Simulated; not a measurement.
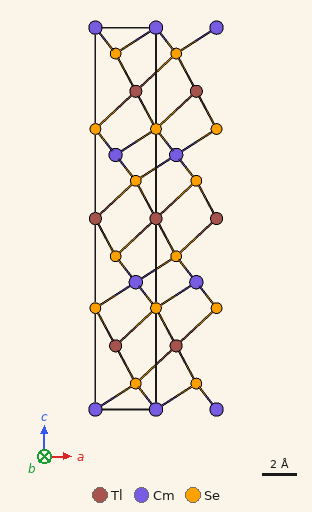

This is the input geometry for a relaxation of crystalline CmTlSe2 (built on the NaFeO2 type) (coarse preliminary run). The picture is a ball-and-stick view of the conventional cell (3 times the calculation's cell), repeated 2 × 1 × 1 with one cell outlined, seen along the b axis. Lengths and directions refer to the drawn axes.

Case: volume 29.376 Å^3/atom.

The calculation used DFT PBEsol, scalar-relativistic, plane waves, PAW.

Input file:
```yaml
crystal:
  lattice:
    - [2.1043921378, 1.2149713672, 7.6597479223]
    - [-2.1043921378, 1.2149713672, 7.6597479223]
    - [0.0, -2.4299427345, 7.6597479223]
  atoms:
    - { symbol: Tl, position: [0.5, 0.5, 0.5] }
    - { symbol: Cm, position: [0.0, 0.0, 0.0], spin: 7.34 }
    - { symbol: Se, position: [0.2654708342, 0.2654708342, 0.2654708342] }
    - { symbol: Se, position: [0.7345291658, 0.7345291658, 0.7345291658] }
basis:
  ecutwfc: 420
  ecutrho_ratio: 4
kpoints:
  mp_grid: { grid: [6, 6, 6] }
hamiltonian:
  xc: pbesol
scf:
  occupations: { method: gaussian, width: 0.05 }
output:
  forces: true
  stress: true
  eigenvalues: true
  populations: true
magnetization:
  spin_polarized: true
relax:
  f_tol: 0.04
  max_steps: 40
  cell: { stress_tol: 0.4, fix: [volume] }
```

Launched with:
```bash
dft run input.yaml --threads 4 --pin off --max-ram 4096MiB --backend cpu --events-out ev --progress --plain --runs-dir out
```

Q: What does the optimiser find from here?

A: After 2 accepted moves (3 points after the start) the energy has fallen by 2.3 meV per atom. The largest force component goes from 0.24 to 0.0012 eV/Å. The pressure goes from −0.46 to −0.93 GPa. The SCF was repeated once at an unchanged geometry on a basis and grid sized afresh for the cell, which shifted the energy by less than 0.05 meV per atom at most. The largest moves relative to the cell, 0.037 Å, are those of Se3 and Se4. Se3 goes along −c. Cm and Tl stay in place. The drawn cell changes at constant volume: a = b 4.209 → 4.210 Å (0.0 %), c 22.979 → 22.965 Å (−0.1 %). Among the contacts that change: Tl1–Se3 3.326 → 3.300 Å, Cm2–Se3 2.887 → 2.908 Å. The space group stays R-3m (No. 166). The run may lie on a higher electronic state than the lowest, so the end point isn't shown to be the ground-state structure. The run took roughly 2.4 core-minutes on a shared host.

History of the run:

| step | E − E(0), meV/atom | largest force component, eV/Å | pressure, GPa | note |
| --- | --- | --- | --- | --- |
| 0 | 0.00 | 0.2429 | -0.46 |  |
| 1 | -0.91 | 0.1790 | -1.28 |  |
| 2 | -2.27 | 0.0011 | -0.93 |  |
| 3 | -2.27 | 0.0012 | -0.93 | same geometry, new basis |

Final geometry:

```
CELL_PARAMETERS angstrom
2.10505 1.21535 7.65493
-2.10505 1.21535 7.65493
0.00000 -2.43071 7.65493
ATOMIC_POSITIONS crystal
Tl 0.50000 0.50000 0.50000
Cm 0.00000 0.00000 0.00000
Se 0.26385 0.26385 0.26385
Se 0.73615 0.73615 0.73615
```
